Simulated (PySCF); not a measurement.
C5H8FN: NMR shielding calculation

The run: NMR shielding calculation of C5H8FN. Method and program: GIAO KT2/pcSseg-1 NMR shielding, non-relativistic, gas phase (PySCF 2.14.0).

The geometry comes from this level: GFN2-xTB. It belongs to a series of runs on one base structure; here: KT2/pcSseg-1; conv 1e-07. Figures and captions count atoms from 1; the log counts them from 0 in places.

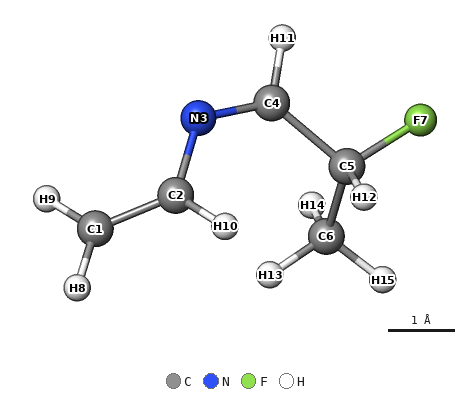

Fig. 1: The structure as given in the input (ball-and-stick view, seen at a tilt; atoms are numbered from 1 in the order of the input).

Input
```
{"job": {"kind": "nmr", "xc": "KT2", "basis": "pcSseg-1", "pop": false, "scf": {"conv": 1e-07}}, "charge": 0, "multiplicity": 1}
C      2.395221    -0.592067     1.019167
C      1.606841     0.116667     0.218574
N      0.738021     1.064180     0.714116
C     -0.411444     1.293003     0.259280
C     -1.132686     0.530120    -0.822866
C     -1.562425    -0.854765    -0.347979
F     -2.251689     1.246975    -1.202241
H      3.098198    -1.303862     0.626671
H      2.325607    -0.498447     2.088602
H      1.673295     0.010272    -0.863385
H     -0.973928     2.104719     0.707936
H     -0.505851     0.453079    -1.723531
H     -0.685456    -1.438508    -0.080775
H     -2.208279    -0.759380     0.522141
H     -2.109839    -1.363996    -1.137621
```

The first line tells a small driver script what to run in PySCF; the rest is the geometry in Å.

Machine: 1 CPU thread, shared host.

Run as:
```bash
OMP_NUM_THREADS=1 python <driver script> task.json out
```

Output
```
final grid: 121616 points
cycle   1  E = -355.3543121262  dE =  7.572e-01  |g| = 7.372e-01  |ddm| = 3.378e+00
cycle   2  E = -355.0922863180  dE =  2.620e-01  |g| = 1.352e+00  |ddm| = 1.855e+00
cycle   3  E = -355.4453740057  dE = -3.531e-01  |g| = 2.712e-01  |ddm| = 1.356e+00
cycle   4  E = -355.4645419661  dE = -1.917e-02  |g| = 7.041e-02  |ddm| = 2.867e-01
cycle   5  E = -355.4654652887  dE = -9.233e-04  |g| = 3.569e-02  |ddm| = 8.559e-02
cycle   6  E = -355.4657179311  dE = -2.526e-04  |g| = 7.306e-03  |ddm| = 3.500e-02
cycle   7  E = -355.4657243344  dE = -6.403e-06  |g| = 4.639e-03  |ddm| = 8.940e-03
cycle   8  E = -355.4657302963  dE = -5.962e-06  |g| = 9.702e-04  |ddm| = 4.753e-03
cycle   9  E = -355.4657305317  dE = -2.354e-07  |g| = 2.280e-04  |ddm| = 1.133e-03
cycle  10  E = -355.4657305445  dE = -1.278e-08  |g| = 4.325e-05  |ddm| = 2.310e-04
converged SCF energy = -355.4657305445

GIAO shielding tensors (ppm)
atom      isotropic    diamagn.    paramagn.     s11        s22        s33       span
  0 C       77.955     253.269    -175.314     -9.396     80.686    162.575    171.971
  1 C       49.358     260.102    -210.744    -50.618     66.465    132.226    182.843
  2 N      -93.025     329.501    -422.526   -376.695   -110.621    208.242    584.937
  3 C       24.970     254.259    -229.288    -55.181     28.432    101.659    156.840
  4 C       95.383     251.060    -155.677     62.565     83.490    140.093     77.528
  5 C      166.032     250.449     -84.418    149.852    164.305    183.939     34.087
  6 F      369.643     472.282    -102.638    334.029    373.305    401.596     67.568
  7 H       26.665      29.747      -3.081     24.179     26.519     29.299      5.120
  8 H       26.401      30.704      -4.303     24.002     25.455     29.745      5.743
  9 H       24.582      33.467      -8.885     22.471     23.456     27.820      5.349
 10 H       23.905      30.757      -6.852     22.117     22.469     27.129      5.011
 11 H       25.986      31.912      -5.926     22.624     25.863     29.470      6.846
 12 H       30.173      32.607      -2.433     25.328     29.764     35.428     10.100
 13 H       30.350      30.582      -0.231     27.604     28.400     35.047      7.444
 14 H       30.166      29.274       0.892     26.867     27.722     35.910      9.043
```

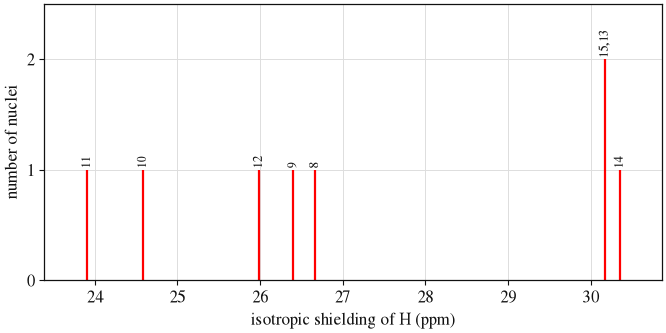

Fig. 2: Isotropic shieldings of the hydrogen nuclei in this fixed geometry, labelled by atom number; shielding grows to the right, so chemical shift grows to the left. The least shielded is H11 (23.9 ppm), the most shielded H14 (30.4 ppm).

Results in brief

```tsv
quantity	value
outcome	converged
total energy	−355.465731 hartree
HOMO	−5.64 eV
LUMO	−2.14 eV
dipole moment	1.85 D
isotropic shielding, C	25.0 to 166.0 ppm
isotropic shielding, N	−93.0 ppm
isotropic shielding, F	369.6 ppm
isotropic shielding, H	23.9 to 30.4 ppm
wall time	33 s
peak memory	0.66 GiB
```

Remarks

Settings chosen away from the usual ones: KT2/pcSseg-1; conv 1e-07.

Hardware: one thread of Arm Neoverse N1. The machine was shared with other jobs.
